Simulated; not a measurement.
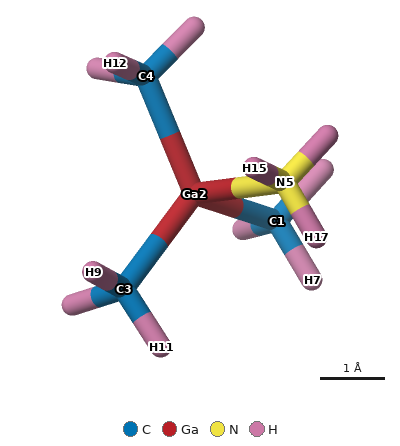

*The starting structure (stick view, seen at a tilt; atoms are numbered from 1 in the order of the input). Sticks mark near contacts.*

## Run report: C3H12GaN, geometry relaxation

- system: C3H12GaN, SMILES C[Ga-](C)(C)[NH3+]
- method: PBE0/def2-SVP, RKS

The geometry comes from this level: PBE0-D4/def2-TZVP. Figures and captions count atoms from 1; the log counts them from 0 in places.

Output:
```
The last accepted step is kept in runs//last_step.txt (removed where the run ends without a failure and the disk answers)
Functional definition: PBE0
  name "PBE0"
  parameter a = 0.25
  parameter kappa = 0.804
  parameter beta = 0.06672455060314922
  exchange = (1 - a)*pbe_x(kappa = kappa, mu = beta*pi^2/3) + a*exact_x
  correlation = pbe_c(beta = beta)
1640 factors; integrals over basis functions are off by at most 3.6e-4 eV
mean field evaluation 1: about -57137.0941 eV, gradient 8.4e1 eV
mean field evaluation 2: about -57132.1474 eV, gradient 9.3e1 eV
mean field evaluation 4: about -57152.8760 eV, gradient 2.9e0 eV
mean field evaluation 8: about -57152.9068 eV, gradient 7.5e-2 eV
mean field -57152.90684252 eV, -2100.3305868309 hartree, gradient 5.9e-5 eV, S^2 0.000000; 0 other end points of the search recorded, 0 dependent functions left out
the calculation of the forces begins
reference -57152.90687321 eV, -2100.3305879589 hartree; 34, 34 occupied and 114, 114 virtual orbitals, 1640 factors
relax step   1: F+E_penalty+E_count = -57152.90684252 eV  Δ(F+E_penalty+E_count) = +0.000e0 eV  max|allowed force component| = 2.996e-1 eV/Å  Δτ_max = 0.0000 Å  (25 SCF iters, accepted)
these checks for a lower state are left out or cut short: starts, cluster_reference, orbital_swaps, neighbouring_geometries, increment
1640 factors; integrals over basis functions are off by at most 3.7e-4 eV
mean field evaluation 16: about -57152.9036 eV, gradient 9.4e-1 eV
mean field -57152.92027112 eV, -2100.3310803230 hartree, gradient 6.5e-5 eV, S^2 0.000000; 0 other end points of the search recorded, 0 dependent functions left out
the calculation of the forces begins
reference -57152.92030184 eV, -2100.3310814520 hartree; 34, 34 occupied and 114, 114 virtual orbitals, 1640 factors
relax step   2: F+E_penalty+E_count = -57152.92027112 eV  Δ(F+E_penalty+E_count) = -1.343e-2 eV  max|allowed force component| = 1.005e-1 eV/Å  Δτ_max = 0.0091 Å  (25 SCF iters, accepted)
these checks for a lower state are left out or cut short: starts, cluster_reference, orbital_swaps, neighbouring_geometries, increment
1640 factors; integrals over basis functions are off by at most 3.7e-4 eV
mean field -57152.92155418 eV, -2100.3311274744 hartree, gradient 1.4e-5 eV, S^2 0.000000; 0 other end points of the search recorded, 0 dependent functions left out
the calculation of the forces begins
reference -57152.92158491 eV, -2100.3311286038 hartree; 34, 34 occupied and 114, 114 virtual orbitals, 1640 factors
relax step   3: F+E_penalty+E_count = -57152.92155418 eV  Δ(F+E_penalty+E_count) = -1.283e-3 eV  max|allowed force component| = 2.703e-2 eV/Å  Δτ_max = 0.0077 Å  (23 SCF iters, accepted)
these checks for a lower state are left out or cut short: starts, cluster_reference, orbital_swaps, neighbouring_geometries, increment
1640 factors; integrals over basis functions are off by at most 3.7e-4 eV
mean field -57152.92159481 eV, -2100.3311289677 hartree, gradient 3.4e-5 eV, S^2 0.000000; 0 other end points of the search recorded, 0 dependent functions left out
the calculation of the forces begins
reference -57152.92162555 eV, -2100.3311300971 hartree; 34, 34 occupied and 114, 114 virtual orbitals, 1640 factors
relax step   4: F+E_penalty+E_count = -57152.92159481 eV  Δ(F+E_penalty+E_count) = -4.063e-5 eV  max|allowed force component| = 9.694e-3 eV/Å  Δτ_max = 0.0010 Å  (19 SCF iters, accepted)
1640 factors; integrals over basis functions are off by at most 3.7e-4 eV
mean field evaluation 32: about -57152.9216 eV, gradient 3.4e-5 eV
```

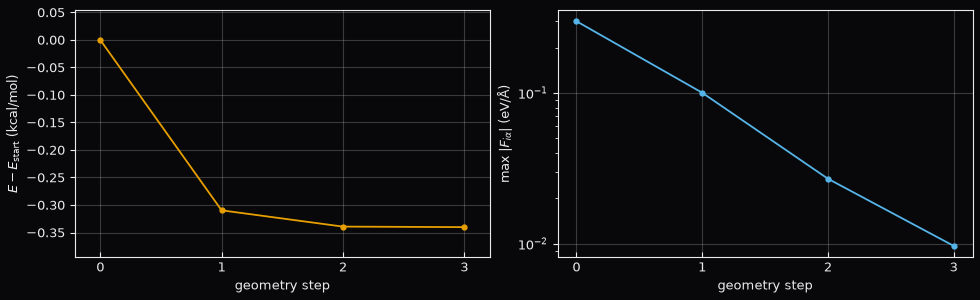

*Progress of the relaxation, step by step (the first geometry is step 0 here and step 1 in the log).*

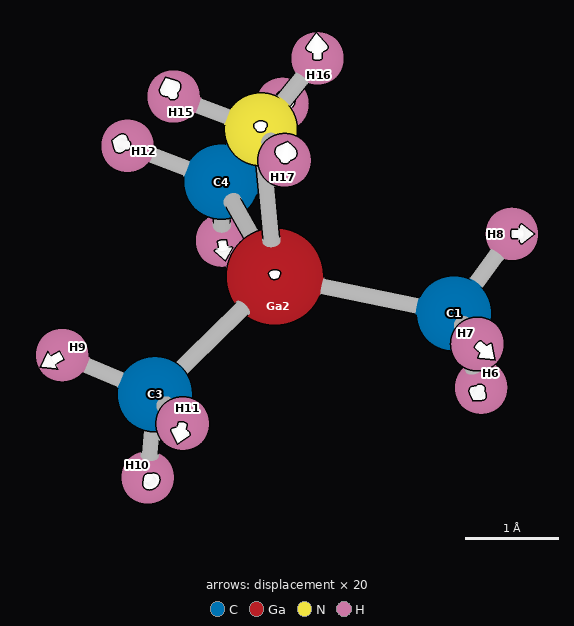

*The starting structure with the displacements as white arrows, magnified 20 times (ball-and-stick view, seen at a tilt). The two geometries are laid on each other by the best rigid fit.*

After 3 geometry steps the energy has fallen by 0.34 kcal/mol. The largest force component goes from 0.3 to 0.0097 eV/Å. The largest moves after the best rigid fit, 0.017 Å, are those of H15, H16 and H17. Largest moves by element: H 0.017 Å, N 0.007 Å, Ga 0.006 Å, C 0.001 Å. Among the contacts that change: C1–H6 1.094 → 1.103 Å, N5–H15 1.013 → 1.020 Å. (Atoms are counted from 1 in the order of the input.)

```
mean field -57152.92159481 eV, -2100.3311289677 hartree, gradient 3.4e-5 eV, S^2 0.000000; 1 other end points of the search recorded, 0 dependent functions left out
the calculation of the forces begins
reference -57152.92162555 eV, -2100.3311300971 hartree; 34, 34 occupied and 114, 114 virtual orbitals, 1640 factors
Total energy: -57152.92162555 eV, -2100.3311300971 hartree
Atom 0 at    -0.724448     0.767344    -1.781844 Å, force     0.000900    -0.000854    -0.000969 eV/Å
Atom 1 at     0.152868    -0.153952    -0.242878 Å, force    -0.003589     0.003573     0.005672 eV/Å
Atom 2 at     2.027968     0.364779     0.206363 Å, force     0.000490    -0.000889    -0.001205 eV/Å
Atom 3 at    -0.422323    -2.019652     0.175712 Å, force     0.000776    -0.000484    -0.001291 eV/Å
Atom 4 at    -0.873437     0.879742     1.387381 Å, force     0.006138    -0.006135    -0.009694 eV/Å
Atom 5 at    -0.329645     0.374478    -2.733922 Å, force    -0.001308     0.001319     0.001077 eV/Å
Atom 6 at    -0.537646     1.854500    -1.787937 Å, force    -0.000182    -0.002916     0.000230 eV/Å
Atom 7 at    -1.815998     0.609696    -1.804378 Å, force     0.002917     0.000109     0.000278 eV/Å
Atom 8 at     2.341795     0.002765     1.199994 Å, force    -0.001094     0.000691    -0.002641 eV/Å
Atom 9 at     2.728082    -0.073982    -0.524386 Å, force    -0.000396     0.001224     0.001728 eV/Å
Atom 10 at     2.184821     1.456277     0.176922 Å, force    -0.000717    -0.002822    -0.000132 eV/Å
Atom 11 at    -0.080581    -2.356159     1.169099 Å, force    -0.000635     0.001153    -0.002608 eV/Å
Atom 12 at     0.005445    -2.722118    -0.559285 Å, force    -0.001180     0.000375     0.001762 eV/Å
Atom 13 at    -1.517305    -2.145914     0.131971 Å, force     0.002865     0.000646    -0.000110 eV/Å
Atom 14 at    -0.558926     0.539311     2.295612 Å, force    -0.002373     0.002515     0.001656 eV/Å
Atom 15 at    -1.882053     0.739149     1.336183 Å, force    -0.000349     0.002099     0.003169 eV/Å
Atom 16 at    -0.698608     1.883787     1.355411 Å, force    -0.002262     0.000398     0.003078 eV/Å
Dipole moment:    -0.456321     0.459616     0.724860 e Å
```

Trajectory as extended XYZ (Å, eV, eV/Å), 4 frames, from step=1 to step=4:
```
17
Properties=species:S:1:pos:R:3:forces:R:3 step=1 energy=-57152.90684
C    -0.7247    0.7673   -1.7810    0.1212  -0.1277   0.2561
Ga    0.1555   -0.1566   -0.2471    0.0077  -0.0078  -0.0123
C     2.0271    0.3651    0.2067   -0.2996  -0.0663  -0.0478
C    -0.4223   -2.0189    0.1762    0.0748   0.2982  -0.0432
N    -0.8701    0.8764    1.3821    0.1560  -0.1569  -0.2474
H    -0.3378    0.3828   -2.7293    0.1048  -0.1042  -0.2548
H    -0.5388    1.8457   -1.7769    0.0502   0.2909  -0.0100
H    -1.8075    0.6098   -1.7933   -0.2920  -0.0424  -0.0143
H     2.3287    0.0071    1.1959    0.0915  -0.0980   0.2629
H     2.7277   -0.0673   -0.5138    0.1878  -0.1168  -0.1945
H     2.1733    1.4493    0.1793    0.0496   0.2910  -0.0111
H    -0.0829   -2.3434    1.1646    0.0927  -0.0977   0.2627
H    -0.0021   -2.7216   -0.5495    0.1135  -0.1883  -0.1957
H    -1.5097   -2.1345    0.1360   -0.2919  -0.0414  -0.0147
H    -0.5543    0.5317    2.2812    0.0671  -0.0742   0.2475
H    -1.8718    0.7340    1.3236   -0.2662  -0.0231   0.0056
H    -0.6903    1.8731    1.3453    0.0325   0.2647   0.0109
17
Properties=species:S:1:pos:R:3:forces:R:3 step=2 energy=-57152.92027
C    -0.7251    0.7679   -1.7819    0.0409  -0.0431   0.0858
Ga    0.1544   -0.1555   -0.2454   -0.0039   0.0039   0.0061
C     2.0282    0.3653    0.2069   -0.1005  -0.0225  -0.0163
C    -0.4227   -2.0200    0.1763    0.0253   0.1001  -0.0148
N    -0.8722    0.8784    1.3853    0.0604  -0.0607  -0.0958
H    -0.3327    0.3776   -2.7330    0.0240  -0.0237  -0.0727
H    -0.5380    1.8525   -1.7827    0.0098   0.0747  -0.0088
H    -1.8142    0.6094   -1.7992   -0.0748  -0.0077  -0.0099
H     2.3362    0.0043    1.2001    0.0298  -0.0229   0.0657
H     2.7288   -0.0717   -0.5205    0.0565  -0.0285  -0.0492
H     2.1797    1.4552    0.1779    0.0195   0.0733  -0.0019
H    -0.0809   -2.3508    1.1689    0.0213  -0.0313   0.0656
H     0.0026   -2.7227   -0.5560    0.0275  -0.0566  -0.0496
H    -1.5159   -2.1407    0.1340   -0.0737  -0.0174  -0.0030
H    -0.5561    0.5343    2.2897    0.0064  -0.0078   0.0681
H    -1.8786    0.7365    1.3292   -0.0672   0.0033   0.0147
H    -0.6936    1.8800    1.3502   -0.0014   0.0670   0.0158
17
Properties=species:S:1:pos:R:3:forces:R:3 step=3 energy=-57152.92155
C    -0.7244    0.7673   -1.7822    0.0026  -0.0027   0.0083
Ga    0.1528   -0.1539   -0.2428    0.0006  -0.0006  -0.0009
C     2.0283    0.3647    0.2062   -0.0090  -0.0011   0.0000
C    -0.4222   -2.0200    0.1755    0.0012   0.0090   0.0000
N    -0.8739    0.8802    1.3881    0.0170  -0.0172  -0.0270
H    -0.3300    0.3749   -2.7346   -0.0004   0.0004   0.0015
H    -0.5375    1.8544   -1.7874   -0.0018  -0.0011  -0.0020
H    -1.8159    0.6094   -1.8038    0.0012   0.0018  -0.0020
H     2.3411    0.0028    1.2001    0.0018   0.0017  -0.0015
H     2.7289   -0.0739   -0.5241   -0.0012   0.0006   0.0009
H     2.1842    1.4563    0.1767    0.0022  -0.0016   0.0009
H    -0.0802   -2.3556    1.1691   -0.0017  -0.0018  -0.0015
H     0.0051   -2.7230   -0.5592   -0.0005   0.0012   0.0010
H    -1.5173   -2.1453    0.1321    0.0016  -0.0022   0.0008
H    -0.5589    0.5385    2.2956   -0.0053   0.0055   0.0060
H    -1.8823    0.7393    1.3355   -0.0030   0.0051   0.0078
H    -0.6979    1.8839    1.3553   -0.0052   0.0031   0.0077
17
Properties=species:S:1:pos:R:3:forces:R:3 step=4 energy=-57152.92159
C    -0.7244    0.7673   -1.7818    0.0009  -0.0009  -0.0010
Ga    0.1529   -0.1540   -0.2429   -0.0036   0.0036   0.0057
C     2.0280    0.3648    0.2064    0.0005  -0.0009  -0.0012
C    -0.4223   -2.0197    0.1757    0.0008  -0.0005  -0.0013
N    -0.8734    0.8797    1.3874    0.0061  -0.0061  -0.0097
H    -0.3296    0.3745   -2.7339   -0.0013   0.0013   0.0011
H    -0.5376    1.8545   -1.7879   -0.0002  -0.0029   0.0002
H    -1.8160    0.6097   -1.8044    0.0029   0.0001   0.0003
H     2.3418    0.0028    1.2000   -0.0011   0.0007  -0.0026
H     2.7281   -0.0740   -0.5244   -0.0004   0.0012   0.0017
H     2.1848    1.4563    0.1769   -0.0007  -0.0028  -0.0001
H    -0.0806   -2.3562    1.1691   -0.0006   0.0012  -0.0026
H     0.0054   -2.7221   -0.5593   -0.0012   0.0004   0.0018
H    -1.5173   -2.1459    0.1320    0.0029   0.0006  -0.0001
H    -0.5589    0.5393    2.2956   -0.0024   0.0025   0.0017
H    -1.8821    0.7391    1.3362   -0.0003   0.0021   0.0032
H    -0.6986    1.8838    1.3554   -0.0023   0.0004   0.0031
```

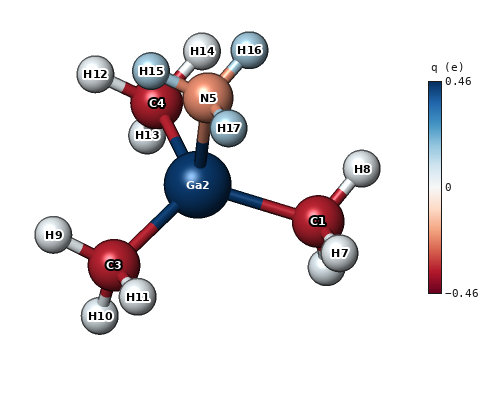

*Mulliken charges, as the colour of each atom (ball-and-stick view, seen at a tilt; atoms are numbered from 1 in the order of the input; Mulliken charges depend strongly on the basis).*

By element: C −0.35, Ga +0.44, N −0.21 and H +0.04 to +0.15 e.

The run was set up as follows.

The input:
```yaml
basis:
  gaussian: {orbitals: def2-SVP}
crystal:
  periodic: [false, false, false]
  atoms:
    - symbol: C
      position_ang: [-0.724690, 0.767350, -1.780960]
    - symbol: Ga
      position_ang: [0.155500, -0.156590, -0.247090]
    - symbol: C
      position_ang: [2.027140, 0.365110, 0.206730]
    - symbol: C
      position_ang: [-0.422310, -2.018890, 0.176160]
    - symbol: N
      position_ang: [-0.870130, 0.876400, 1.382070]
    - symbol: H
      position_ang: [-0.337770, 0.382760, -2.729300]
    - symbol: H
      position_ang: [-0.538820, 1.845740, -1.776900]
    - symbol: H
      position_ang: [-1.807520, 0.609810, -1.793330]
    - symbol: H
      position_ang: [2.328700, 0.007070, 1.195860]
    - symbol: H
      position_ang: [2.727720, -0.067300, -0.513810]
    - symbol: H
      position_ang: [2.173270, 1.449260, 0.179340]
    - symbol: H
      position_ang: [-0.082930, -2.343380, 1.164610]
    - symbol: H
      position_ang: [-0.002060, -2.721570, -0.549520]
    - symbol: H
      position_ang: [-1.509750, -2.134500, 0.136040]
    - symbol: H
      position_ang: [-0.554260, 0.531670, 2.281190]
    - symbol: H
      position_ang: [-1.871800, 0.734050, 1.323650]
    - symbol: H
      position_ang: [-0.690280, 1.873060, 1.345280]
hamiltonian: {xc: {name: PBE0}}
relax: {}
```

Run as:
```bash
dft run job.yaml --threads 8 --pin off --max-ram 17400MiB --events-out events.jsonl --progress --plain --runs-dir runs
```

Results in brief:

| quantity | value |
| --- | --- |
| outcome | converged |
| total energy | −2100.331130 hartree |
| basis functions | 148 |
| largest force | 0.013 eV/Å |
| SCF solution under orbital rotations | stable |
| dipole moment | 4.67 D |
| hardware | 8 threads of Arm Neoverse V1, 24 GiB of memory available, shared host |
| wall time | 9 s (CPU time 62 s) |
| peak memory | 0.48 GiB |
